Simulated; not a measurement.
# HoAs: what a guessed cell relaxes into, part 2 of 3

Where does this trial cell of HoAs go when cell and atoms are let free?

DFT PBE, scalar-relativistic, plane waves, PAW; 4f electrons in the core of a trivalent norm-conserving potential. Earlier steps stand in the parts before.

## Step 5: Relaxation on the finer mesh

The end of the coarse run is made exact in the group found at a tolerance of 0.06 Å and reduced to its primitive cell.

Input file input.yaml:

```yaml
crystal:
  lattice:
    - [3.6761432976, 0.0, 0.0]
    - [0.0, 3.6761432976, 0.0]
    - [0.0, 0.0, 3.2873426298]
  atoms:
    - { symbol: Ho, position: [0.5, 0.5, 0.5] }
    - { symbol: As, position: [0.0, 0.0, 0.0] }
basis:
  ecutwfc: 690
kpoints:
  mp_grid: { grid: [16, 16, 16] }
hamiltonian:
  xc: pbe
  pseudopotentials:
    kind: paw
    paw: { Ho: "pseudopotentials/pbe/nc/lanthanide_3plus/Ho.nc.paw" }
scf:
  occupations: { method: gaussian, width: 0.1 }
output:
  forces: true
  stress: true
  eigenvalues: true
  write_density: true
  write_potential: true
  elf: true
  volumetric_format: npy
relax:
  adjacent_minimum: "off"
  f_tol: 0.01
  max_steps: 80
  cell: { stress_tol: 0.05 }
```

Launch:

```bash
$ dft run input.yaml --threads 1 --pin off --max-ram 2560MiB --backend cpu --events-out ev --progress --plain --runs-dir out
```

The program printed:

```text
Warning: RAYON_NUM_THREADS=1 ignored (pool sized by the plan → 1); use --threads N
Ho: read from a norm-conserving record beside PAW files; such a site has no one-centre terms, and under a hybrid no exact exchange with its core (scaled_semilocal), whatever hamiltonian.pseudopotentials.frozen_core_exchange says
Engine: dft, aarch64-unknown-linux-gnu
Pseudopotentials: kind: paw
Pseudopotential: Ho, nc, valence charge 11, recommended cutoff 680.284656 eV (normal), <dir>
Pseudopotential: As, paw, valence charge 15, recommended cutoff 420 eV (normal), As.paw
Functional definition: PBE
  parameter kappa = 0.804
  parameter beta = 0.06672455060314922
  exchange = pbe_x(kappa = kappa, mu = beta*pi^2/3)
  correlation = pbe_c(beta = beta)
Crystal: 2 atoms, lattice volume = 44.425 Å³
Basis set: ecut = 690 eV, 1807 PW (Γ), exchange–correlation on 64×64×60 points (8 copies of the dense FFT grid, shifted against one another)
Bands: 17, of which v1, the nominal top of the filled ones, is band 13 counted from 1 (12 counted from 0)
Symmetry: 16 space group operations
Space group: P4/mmm (ITA 123), of the structure as read, at distance tolerance 3.5e-5 Å
k-points: 405 of 4096
Non-local potential: Ho, projectors of the file, l = 0: 2, l = 1: 2, l = 2: 2, l = 3: 1
Non-local potential: As, projectors of the file, l = 0: 2, l = 1: 2, l = 2: 3, l = 3: 1
PAW form: soft (Blöchl's): semilocal exchange-correlation on the pseudo side does not see the compensation charge
PAW one-centre angular grid: As, 590 points (default); XC on 64 Gauss nodes
Initial density: superposition of atomic densities (chi_scale 0.1, normalization cell, long waves kept (reshape's long-wave potential 0.00 eV rms))
Initial wavefunctions: pseudopotential atomic-orbital guess
Functional: x = pbe(κ = 0.804, μ = 0.2195149727645171), c = pbe(β = 0.06672455060314922)
SCF iter   1: F=—  HF=-6059.975825 eV  |F-HF|=—  |Δ(HF+E_count)|=         —  Δρ=3.99e-2  dr2=1.23e0  ethr=3.10e-3  ⟨swp⟩=5.8  Hψ=32604  notcnv=0
preconditioner: auto → Kerker (q_TF=auto, 2.495 Å⁻¹)  [metal: Δε(μ)=0.001 eV  Ē_g=6.993 eV  σ=0.100 eV  W_gap=0.01  n_scr=10 (ndim 8)  ℏωp=15.8 eV  f_vac=0.000  D(μ)=0.79/eV (n_scr^D=4)]
SCF iter   2: F=—  HF=-6059.696558 eV  |F-HF|=—  |Δ(HF+E_count)|=   2.79e-1  Δρ=2.05e-2  dr2=2.71e-1  ethr=3.10e-3  ⟨swp⟩=2.7  Hψ=13384  notcnv=0
SCF iter   3: F=—  HF=-6059.613708 eV  |F-HF|=—  |Δ(HF+E_count)|=   8.29e-2  Δρ=7.07e-3  dr2=1.81e-2  ethr=1.04e-3  ⟨swp⟩=2.8  Hψ=13631  notcnv=0
SCF iter   4: F=—  HF=-6059.606381 eV  |F-HF|=—  |Δ(HF+E_count)|=   7.33e-3  Δρ=3.29e-3  dr2=5.20e-3  ethr=6.94e-5  ⟨swp⟩=2.9  Hψ=15194  notcnv=0
SCF iter   5: F=—  HF=-6059.605583 eV  |F-HF|=—  |Δ(HF+E_count)|=   7.98e-4  Δρ=6.68e-4  dr2=2.42e-4  ethr=2.00e-5  ⟨swp⟩=2.2  Hψ=10327  notcnv=0
SCF iter   6: F=—  HF=-6059.605604 eV  |F-HF|=—  |Δ(HF+E_count)|=   2.18e-5  Δρ=1.49e-4  dr2=1.38e-5  ethr=9.32e-7  ⟨swp⟩=2.3  Hψ=11084  notcnv=0
SCF iter   7: F=—  HF=-6059.605603 eV  |F-HF|=—  |Δ(HF+E_count)|=   9.63e-7  Δρ=2.43e-5  dr2=2.37e-7  ethr=5.29e-8  ⟨swp⟩=2.1  Hψ=10856  notcnv=0
SCF iter   8: F=-6059.605603 eV  HF=-6059.605603 eV  |F-HF|=9.69e-10  |Δ(HF+E_count)|=   1.16e-7  Δρ=4.51e-6  dr2=8.32e-9  ethr=3.85e-10  ⟨swp⟩=12.1  Hψ=60712  notcnv=0
SCF 1 converged in 8 iterations: F = -6059.605603 eV  dr2 = 8.32e-9
relax step   1: F+E_penalty+E_count = -6059.60560350 eV  Δ(F+E_penalty+E_count) = +0.000e0 eV  max|allowed force component| = 1.297e-29 eV/Å  Δτ_max = 0.0000 Å  P = -0.529 GPa  Ω = 44.425 Å³  (8 SCF iters, dr2 threshold 1.00e-7 eV, accepted)
Crystal: 2 atoms, lattice volume = 43.905 Å³
Basis set: ecut = 690 eV, 1805 PW (Γ), exchange–correlation on 64×64×60 points (8 copies of the dense FFT grid, shifted against one another)
Initial density: handed on by an earlier stage of this run
Initial wavefunctions: those handed on with the density
iter 1 solved again at ethr=8.86e-6 eV; its pass at ethr=3.10e-3 eV (dr2=2.30e-3 eV) is discarded
SCF iter   1: F=—  HF=-6059.607056 eV  |F-HF|=—  |Δ(HF+E_count)|=         —  Δρ=1.59e-3  dr2=2.47e-3  ethr=8.86e-6  ⟨swp⟩=3.3  Hψ=42738  notcnv=0
preconditioner: auto → Kerker (q_TF=auto, 2.500 Å⁻¹)  [metal: Δε(μ)=0.006 eV  Ē_g=7.438 eV  σ=0.100 eV  W_gap=0.03  n_scr=10 (ndim 8)  ℏωp=15.9 eV  f_vac=0.000  D(μ)=1.10/eV (n_scr^D=6)]
SCF iter   2: F=—  HF=-6059.606597 eV  |F-HF|=—  |Δ(HF+E_count)|=   4.59e-4  Δρ=8.03e-4  dr2=6.58e-4  ethr=8.86e-6  ⟨swp⟩=1.3  Hψ=7003  notcnv=0
SCF iter   3: F=—  HF=-6059.606453 eV  |F-HF|=—  |Δ(HF+E_count)|=   1.44e-4  Δρ=1.62e-4  dr2=9.81e-6  ethr=2.53e-6  ⟨swp⟩=2.2  Hψ=10238  notcnv=0
SCF iter   4: F=—  HF=-6059.606450 eV  |F-HF|=—  |Δ(HF+E_count)|=   2.87e-6  Δρ=8.61e-5  dr2=4.15e-6  ethr=3.77e-8  ⟨swp⟩=3.0  Hψ=12785  notcnv=0
SCF iter   5: F=—  HF=-6059.606449 eV  |F-HF|=—  |Δ(HF+E_count)|=   6.57e-7  Δρ=3.47e-5  dr2=7.55e-7  ethr=1.59e-8  ⟨swp⟩=2.1  Hψ=9437  notcnv=0
SCF iter   6: F=-6059.606449 eV  HF=-6059.606449 eV  |F-HF|=5.05e-8  |Δ(HF+E_count)|=   1.44e-7  Δρ=9.60e-6  dr2=8.38e-8  ethr=7.69e-10  ⟨swp⟩=11.2  Hψ=55144  notcnv=0
SCF 2 converged in 6 iterations: F = -6059.606449 eV  dr2 = 8.38e-8
relax step   2: F+E_penalty+E_count = -6059.60644901 eV  Δ(F+E_penalty+E_count) = -8.455e-4 eV  max|allowed force component| = 1.676e-30 eV/Å  Δτ_max = 0.0000 Å  P = +0.355 GPa  Ω = 43.905 Å³  energy of the carried Pulay correction = +2.163e-5 eV  (6 SCF iters, dr2 threshold 2.00e-7 eV, accepted)
Crystal: 2 atoms, lattice volume = 43.928 Å³
Basis set: ecut = 690 eV, 1797 PW (Γ), exchange–correlation on 64×64×60 points (8 copies of the dense FFT grid, shifted against one another)
iter 1 solved again at ethr=6.11e-6 eV; its pass at ethr=3.10e-3 eV (dr2=1.59e-3 eV) is discarded
SCF iter   1: F=—  HF=-6059.607856 eV  |F-HF|=—  |Δ(HF+E_count)|=         —  Δρ=1.55e-3  dr2=1.95e-3  ethr=6.11e-6  ⟨swp⟩=3.0  Hψ=42369  notcnv=0
preconditioner: auto → Kerker (q_TF=auto, 2.500 Å⁻¹)  [metal: Δε(μ)=0.020 eV  Ē_g=7.442 eV  σ=0.100 eV  W_gap=0.11  n_scr=10 (ndim 8)  ℏωp=15.8 eV  f_vac=0.000  D(μ)=1.05/eV (n_scr^D=6)]
SCF iter   2: F=—  HF=-6059.607525 eV  |F-HF|=—  |Δ(HF+E_count)|=   3.31e-4  Δρ=8.50e-4  dr2=6.03e-4  ethr=6.11e-6  ⟨swp⟩=1.2  Hψ=7130  notcnv=0
SCF iter   3: F=—  HF=-6059.607384 eV  |F-HF|=—  |Δ(HF+E_count)|=   1.41e-4  Δρ=1.42e-4  dr2=1.11e-5  ethr=2.32e-6  ⟨swp⟩=2.2  Hψ=11453  notcnv=0
SCF iter   4: F=—  HF=-6059.607379 eV  |F-HF|=—  |Δ(HF+E_count)|=   5.77e-6  Δρ=8.70e-5  dr2=4.36e-6  ethr=4.27e-8  ⟨swp⟩=2.7  Hψ=12685  notcnv=0
SCF iter   5: F=—  HF=-6059.607378 eV  |F-HF|=—  |Δ(HF+E_count)|=   9.11e-7  Δρ=1.81e-5  dr2=2.28e-7  ethr=1.68e-8  ⟨swp⟩=2.0  Hψ=9958  notcnv=0
SCF iter   6: F=-6059.607378 eV  HF=-6059.607378 eV  |F-HF|=2.36e-10  |Δ(HF+E_count)|=   2.69e-8  Δρ=5.51e-6  dr2=1.20e-8  ethr=7.69e-10  ⟨swp⟩=10.8  Hψ=54165  notcnv=0
SCF 3 converged in 6 iterations: F = -6059.607378 eV  dr2 = 1.20e-8
relax step   3: F+E_penalty+E_count = -6059.60737774 eV  Δ(F+E_penalty+E_count) = -9.287e-4 eV  max|allowed force component| = 0.000e0 eV/Å  Δτ_max = 0.0000 Å  P = +0.191 GPa  Ω = 43.928 Å³  energy of the carried Pulay correction = +2.072e-5 eV  (6 SCF iters, dr2 threshold 2.00e-7 eV, accepted)
Crystal: 2 atoms, lattice volume = 43.947 Å³
Basis set: ecut = 690 eV, 1813 PW (Γ), exchange–correlation on 64×64×60 points (8 copies of the dense FFT grid, shifted against one another)
iter 1 solved again at ethr=9.26e-6 eV; its pass at ethr=3.10e-3 eV (dr2=2.41e-3 eV) is discarded
SCF iter   1: F=—  HF=-6059.608234 eV  |F-HF|=—  |Δ(HF+E_count)|=         —  Δρ=1.80e-3  dr2=2.66e-3  ethr=9.26e-6  ⟨swp⟩=2.8  Hψ=42721  notcnv=0
preconditioner: auto → Kerker (q_TF=auto, 2.500 Å⁻¹)  [metal: Δε(μ)=0.006 eV  Ē_g=7.452 eV  σ=0.100 eV  W_gap=0.03  n_scr=10 (ndim 8)  ℏωp=15.8 eV  f_vac=0.000  D(μ)=0.98/eV (n_scr^D=6)]
SCF iter   2: F=—  HF=-6059.607780 eV  |F-HF|=—  |Δ(HF+E_count)|=   4.53e-4  Δρ=9.91e-4  dr2=8.32e-4  ethr=9.26e-6  ⟨swp⟩=1.1  Hψ=6920  notcnv=0
SCF iter   3: F=—  HF=-6059.607590 eV  |F-HF|=—  |Δ(HF+E_count)|=   1.91e-4  Δρ=1.65e-4  dr2=1.25e-5  ethr=3.20e-6  ⟨swp⟩=2.3  Hψ=11273  notcnv=0
SCF iter   4: F=—  HF=-6059.607583 eV  |F-HF|=—  |Δ(HF+E_count)|=   6.49e-6  Δρ=1.02e-4  dr2=6.08e-6  ethr=4.82e-8  ⟨swp⟩=2.9  Hψ=12886  notcnv=0
SCF iter   5: F=—  HF=-6059.607582 eV  |F-HF|=—  |Δ(HF+E_count)|=   1.29e-6  Δρ=2.48e-5  dr2=5.47e-7  ethr=2.34e-8  ⟨swp⟩=2.0  Hψ=9659  notcnv=0
SCF iter   6: F=-6059.607582 eV  HF=-6059.607582 eV  |F-HF|=2.86e-9  |Δ(HF+E_count)|=   9.55e-8  Δρ=6.89e-6  dr2=2.38e-8  ethr=7.69e-10  ⟨swp⟩=11.2  Hψ=55310  notcnv=0
SCF 4 converged in 6 iterations: F = -6059.607582 eV  dr2 = 2.38e-8
relax step   4: F+E_penalty+E_count = -6059.60758185 eV  Δ(F+E_penalty+E_count) = -2.041e-4 eV  max|allowed force component| = 0.000e0 eV/Å  Δτ_max = 0.0000 Å  P = +0.016 GPa  Ω = 43.947 Å³  energy of the carried Pulay correction = +1.995e-5 eV  (6 SCF iters, dr2 threshold 2.00e-7 eV, accepted)
Crystal: 2 atoms, lattice volume = 43.974 Å³
iter 1 solved again at ethr=8.82e-7 eV; its pass at ethr=3.10e-3 eV (dr2=2.29e-4 eV) is discarded
SCF iter   1: F=—  HF=-6059.607705 eV  |F-HF|=—  |Δ(HF+E_count)|=         —  Δρ=5.65e-4  dr2=2.70e-4  ethr=8.82e-7  ⟨swp⟩=3.0  Hψ=41132  notcnv=0
preconditioner: auto → Kerker (q_TF=auto, 2.500 Å⁻¹)  [metal: Δε(μ)=0.012 eV  Ē_g=7.461 eV  σ=0.100 eV  W_gap=0.07  n_scr=10 (ndim 8)  ℏωp=15.8 eV  f_vac=0.000  D(μ)=1.08/eV (n_scr^D=6)]
SCF iter   2: F=—  HF=-6059.607659 eV  |F-HF|=—  |Δ(HF+E_count)|=   4.61e-5  Δρ=3.00e-4  dr2=7.75e-5  ethr=8.82e-7  ⟨swp⟩=1.4  Hψ=7292  notcnv=0
SCF iter   3: F=—  HF=-6059.607640 eV  |F-HF|=—  |Δ(HF+E_count)|=   1.86e-5  Δρ=5.21e-5  dr2=1.68e-6  ethr=2.98e-7  ⟨swp⟩=2.1  Hψ=11375  notcnv=0
SCF iter   4: F=—  HF=-6059.607641 eV  |F-HF|=—  |Δ(HF+E_count)|=   1.41e-7  Δρ=3.00e-5  dr2=5.22e-7  ethr=6.48e-9  ⟨swp⟩=2.7  Hψ=12470  notcnv=0
SCF iter   5: F=-6059.607640 eV  HF=-6059.607640 eV  |F-HF|=6.24e-9  |Δ(HF+E_count)|=   1.17e-7  Δρ=5.96e-6  dr2=2.09e-8  ethr=1.54e-10  ⟨swp⟩=8.7  Hψ=52662  notcnv=0
SCF 5 converged in 5 iterations: F = -6059.607640 eV  dr2 = 2.09e-8
relax step   5: F+E_penalty+E_count = -6059.60764047 eV  Δ(F+E_penalty+E_count) = -5.862e-5 eV  max|allowed force component| = 6.311e-30 eV/Å  Δτ_max = 0.0000 Å  P = +0.006 GPa  Ω = 43.974 Å³  energy of the carried Pulay correction = +1.882e-5 eV  (5 SCF iters, dr2 threshold 4.00e-8 eV, accepted)
Initial wavefunctions: pseudopotential atomic-orbital guess (no wavefunctions were taken with the density)
iter 1 solved again at ethr=1.71e-7 eV; its pass at ethr=3.10e-3 eV (dr2=4.44e-5 eV) is discarded
SCF iter   1: F=—  HF=-6059.607629 eV  |F-HF|=—  |Δ(HF+E_count)|=         —  Δρ=1.12e-5  dr2=2.69e-8  ethr=1.71e-7  ⟨swp⟩=4.2  Hψ=54598  notcnv=0
eigensolver tolerance schedule: the retry pair's looser diagonalisation over-reported the residual by 1651.94 of it (diagonalisation noise at 0.10 of the residual, at the tolerance the schedule requests for it); recorded, not acted on — ethr = c·dr2/N_el stays at c = 1.0e-1
preconditioner: auto → Kerker (q_TF=auto, 2.500 Å⁻¹)  [metal: Δε(μ)=0.023 eV  Ē_g=7.456 eV  σ=0.100 eV  W_gap=0.13  n_scr=10 (ndim 8)  ℏωp=15.8 eV  f_vac=0.000  D(μ)=1.07/eV (n_scr^D=6)]
SCF iter   2: F=—  HF=-6059.607630 eV  |F-HF|=—  |Δ(HF+E_count)|=   9.90e-7  Δρ=6.12e-6  dr2=1.07e-8  ethr=1.03e-10  ⟨swp⟩=3.8  Hψ=17341  notcnv=0
SCF iter   3: F=—  HF=-6059.607630 eV  |F-HF|=—  |Δ(HF+E_count)|=   4.18e-9  Δρ=1.70e-6  dr2=2.10e-9  ethr=4.12e-11  ⟨swp⟩=2.1  Hψ=11764  notcnv=0
SCF iter   4: F=—  HF=-6059.607630 eV  |F-HF|=—  |Δ(HF+E_count)|=  7.28e-10  Δρ=9.14e-7  dr2=2.72e-10  ethr=8.08e-12  ⟨swp⟩=2.3  Hψ=11783  notcnv=0
SCF iter   5: F=—  HF=-6059.607630 eV  |F-HF|=—  |Δ(HF+E_count)|=  3.82e-11  Δρ=6.26e-7  dr2=6.75e-11  ethr=1.04e-12  ⟨swp⟩=2.6  Hψ=13017  notcnv=0
SCF iter   6: F=-6059.607630 eV  HF=-6059.607630 eV  |F-HF|=1.82e-12  |Δ(HF+E_count)|=  2.73e-11  Δρ=5.86e-8  dr2=1.26e-12  ethr=1.00e-12  ⟨swp⟩=7.2  Hψ=34520  notcnv=0
SCF 6 converged in 6 iterations: F = -6059.607630 eV  dr2 = 1.26e-12
relax step   6: F+E_penalty+E_count = -6059.60762999 eV  Δ(F+E_penalty+E_count) = +1.049e-5 eV  max|allowed force component| = 6.705e-30 eV/Å  Δτ_max = 0.0000 Å  P = +0.005 GPa  Ω = 43.974 Å³  stress off target by 2.23e-2 GPa  SCF on the basis re-selected at this cell (its energy is not comparable with the rows above)  (6 SCF iters)
basis re-selected at this cell: Δ(F+E_penalty+E_count) = +1.049e-5 eV, ΔP = -0.001 GPa vs the last step (what re-selecting the basis moved, of the pressure what is left beyond the Pulay correction that the steps carried, after the strain that the cell walked since its last selection, with what the two solves' SCF thresholds leave and, on support functions, any second-order correction that the steps lacked; it is no measure of the basis error at this ecutwfc). This SCF's stress stands 2.23e-2 GPa from its target on what of the cell is left free (relax.cell.stress_tol is 5.00e-2 GPa) and its largest allowed force component is 6.71e-30 eV/Å (relax.f_tol is 1.00e-2 eV/Å): within both
SCF converged after 6 iterations
Free energy (F): -6059.607630 eV
Harris-Foulkes:  -6059.607630 eV  (|F-HF|=1.82e-12)
Internal energy: -6059.602293 eV  (E = F + TS)
E sigma→0 (E₀):  -6059.604961 eV
Entropy (-TS):   -0.005337 eV (-2.669 meV/atom)
Fermi energy:    12.945677 eV
--- Per-component energies (eV) ---
  E_band       = -296.185895
  E_kinetic    = 400.841445
  E_local      = -2104.921527  (includes V_loc(G=0)·N_el)
  E_nonlocal   = -656.299366
  E_hartree    = 1059.121038
  E_xc         = -382.650798
  E_vxc        = -285.707982  (∫ρ·V_xc dr)
  E_paw        = -1835.401967  (= ΣΔE_a)
  E_vpaw       = 231.659445  (= ΣTr[D̂ρ^β])
  E_aug_tail   = -0.000003  (compensation charges beyond the density's cutoff)
  E_ewald      = -2540.291114
  E_smearing   = -0.005337  (= −TS)
  E_closure    = 0.000000  (closes the sum)
  Σ components = -6059.607630   (vs F -6059.607630, Δ=0.00e0)
--- Forces (eV/Å), atoms counted from 1 ---
  atom   1  Ho     0.00000000     0.00000000     0.00000000
  atom   2  As    -0.00000000     0.00000000     0.00000000
  max |Σ_I F_I| component: 1.34e-29 eV/Å
--- Stress (GPa, compression-positive) ---
       -0.003514       0.000000       0.000000
        0.000000      -0.003514       0.000000
        0.000000       0.000000       0.022341
  P = ⅓ Tr σ = 0.0051 GPa (0.051 kbar)
--- Band table (eV; the first three rows and the last of 405) ---
  k-point 0: bands = ["-36.4454", "-22.2738", "-22.2491", "-22.2491", "-22.1855", "-22.1810", "-11.2220", "-11.2220", "-10.8933", "0.7255", "11.9236", "11.9757", "12.4174", "12.4174", "14.5611", "15.9188", "16.3156"]
  k-point 1: bands = ["-36.4434", "-22.2731", "-22.2493", "-22.2493", "-22.1854", "-22.1810", "-11.2186", "-11.2186", "-10.9257", "0.7822", "11.9657", "11.9955", "12.3899", "12.3899", "14.0319", "16.3425", "16.4337"]
  k-point 2: bands = ["-36.4380", "-22.2714", "-22.2498", "-22.2498", "-22.1854", "-22.1809", "-11.2089", "-11.2089", "-11.0169", "0.9485", "11.7471", "12.0901", "12.3074", "12.3074", "13.5847", "16.4207", "17.1639"]
  k-point 404: bands = ["-36.3773", "-22.2556", "-22.2556", "-22.2554", "-22.1878", "-22.1750", "-11.5873", "-11.3224", "-11.3224", "3.8849", "8.2512", "8.6321", "8.6321", "16.7556", "16.7556", "17.7004", "18.7434"]
--- Relaxed structure (5 steps of the walk, 5 accepted, 1 SCFs on fresh bases) ---
  F+E_penalty+E_count = -6059.60762999 eV   max|allowed force component| = 6.705e-30 eV/Å   (the final SCF, on the basis selected at the relaxed cell)
  cell:  # Å, volume = 43.9736 Å³
    - [3.6910808859793085, -2.498808562449918e-35, 0.0]
    - [1.249404281224959e-34, 3.6910808859793085, 0.0]
    - [0.0, 0.0, 3.227639386495963]
  atoms:
    - { symbol: Ho, position: [0.49999999999999994, 0.49999999999999994, 0.4999999999999999] }
    - { symbol: As, position: [-6.567930575952471e-36, 8.121978414274235e-37, 0.0] }
```

It took 4.1 min on 1 thread of Arm Neoverse V1, shared host; peak memory 0.76 GiB.

Relaxation path:

```csv
step,energy from step 1 (eV/cell),largest force component (eV/Å),pressure (GPa),volume (Å³)
1,0.0000,0.0000,-0.53,44.43
2,-0.0008,0.0000,0.35,43.91
3,-0.0018,0.0000,0.19,43.93
4,-0.0020,0.0000,0.02,43.95
5,-0.0020,0.0000,0.01,43.97
6,-0.0020,0.0000,0.01,43.97
```

Step 1 is the start. Step 6 repeats the geometry before it on a plane-wave basis chosen anew for that cell, so its energy need not be comparable with the rows above.

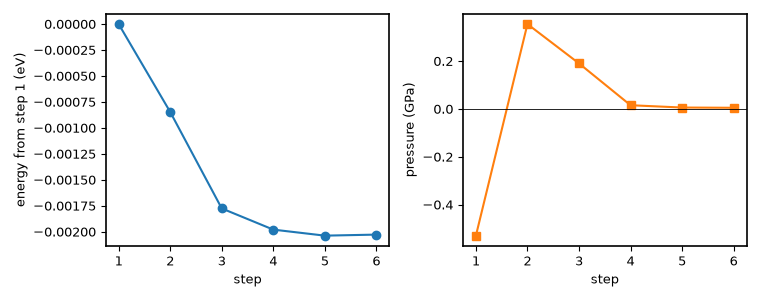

Energy and pressure along the relaxation.

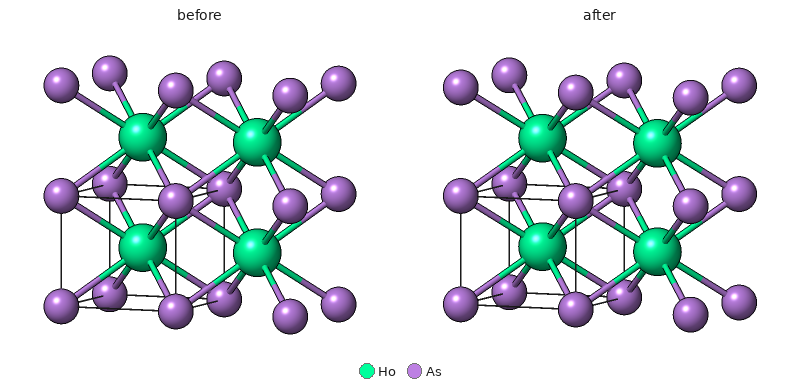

Before and after, at one scale. The change is too small to see at this scale.

|  | before | after | change |
| --- | --- | --- | --- |
| a (Å) | 3.676 | 3.691 | +0.4 % |
| b (Å) | 3.676 | 3.691 | +0.4 % |
| c (Å) | 3.287 | 3.228 | -1.8 % |
| volume (Å³/atom) | 22.21 | 21.99 | -1.0 % |
| shortest distance (Å) | 3.075 | 3.069 | -0.2 % |
| space group (0.01 Å) | P4/mmm | P4/mmm | same |

The run keeps the 16 symmetry operations of the start, so it could not have lowered the symmetry.

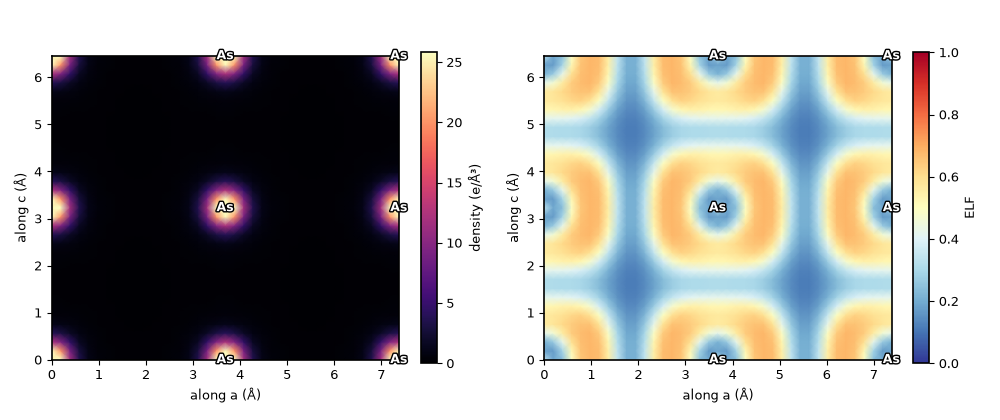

Density (left) and ELF (right) in a lattice plane of the grid's cell (edges 3.69 and 3.23 Å, at 0.000 of the third edge), which holds As. Only atoms in the plane are labelled; the density scale stops at 25.81 e/Å³. Both are smooth fields of the valence electrons: close to the nuclei they are not physical.

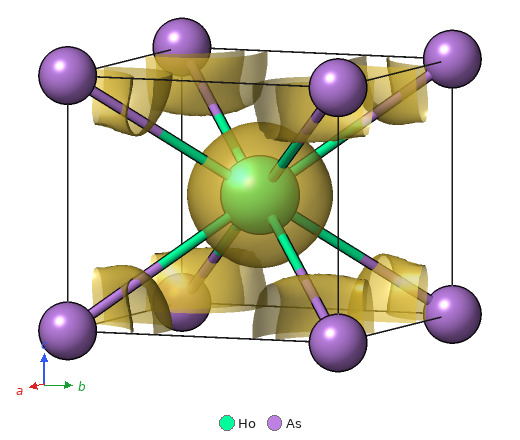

Surface of ELF = 0.67, drawn in one cell.

Maxima of ELF outside the ion cores: 0.73 beside As, off the lines to its neighbours, 1.1 Å from As.

(Part 2 of 3 ends here.)
